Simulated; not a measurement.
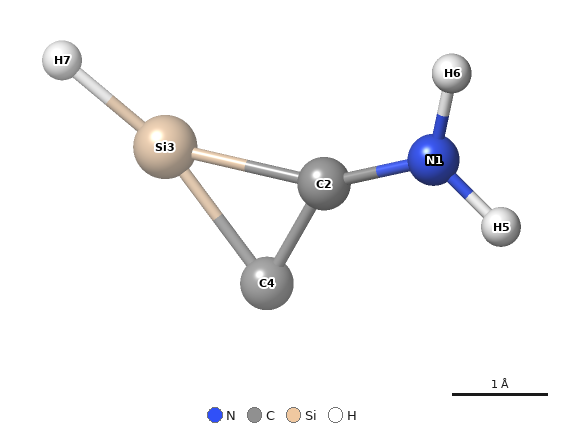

Starting structure of C2H3NSi. The picture is a ball-and-stick view, seen at a tilt.



The calculation used RKS PBE-D4/def2-SVP.

Input
```yaml
crystal:
  periodic: [false, false, false]
  atoms:
    - {symbol: N, position_ang: [-0.574987, 1.036986, -0.071319]}
    - {symbol: C, position_ang: [0.108406, -0.029143, 0.341335]}
    - {symbol: Si, position_ang: [1.002485, -1.085235, 1.549344]}
    - {symbol: C, position_ang: [0.583335, -1.185191, -0.190055]}
    - {symbol: H, position_ang: [-0.884775, 1.131572, -1.024537]}
    - {symbol: H, position_ang: [-0.799922, 1.779783, 0.564727]}
    - {symbol: H, position_ang: [1.645621, -1.103392, 2.815222]}
basis:
  gaussian: {orbitals: def2-SVP}
hamiltonian: {xc: pbe, dispersion: d4}
relax: {f_tol: 0.03, max_steps: 250}
```

Command:
```bash
dft run in.yaml --threads 2 --pin off --events-out ev --progress --plain --max-ram 4352MiB
```

**What does the optimiser find from here?**

After 15 accepted moves (17 points after the start) the energy has fallen by 105.3 kJ/mol. The largest force component goes from 3.2 to 0.02 eV/Å. The line search rejected the trial steps at points 13, 15 of the run, counted from 0. The atom that moves furthest after the best rigid fit is H7 (1.48 Å). By element the largest moves are H 1.48 Å, Si 0.45 Å, C 0.28 Å, N 0.27 Å. Near-neighbour distances that change, for instance: C2–Si3 1.837 → 2.107 Å, Si3–H7 1.420 → 1.591 Å, Si3–C4 1.792 → 1.883 Å, C2–C4 1.358 → 1.310 Å. Among the angles between lasting bonds that change: C2–Si3–H7 144.5° → 67.3°, C4–Si3–H7 166.1° → 105.1°, N1–C2–C4 137.7° → 158.2°.

Final geometry:

```xyz
7

N    -0.4046    0.9509    0.1254
C     0.1948   -0.2370    0.1748
Si    1.2598   -1.4546    1.5254
C     0.6332   -1.3964   -0.2489
H    -0.9028    1.2269   -0.7232
H    -0.4863    1.5383    0.9541
H     0.7862   -0.0827    2.1772
```

After the run, drawn alike:

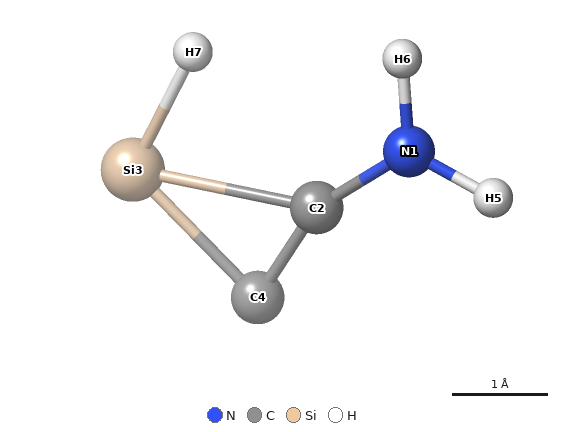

Run time: the run behind this (7 atoms in its input) took 20 s on 2 threads of Arm Neoverse V2. The host was shared, so the time is rough. The program was a development build.
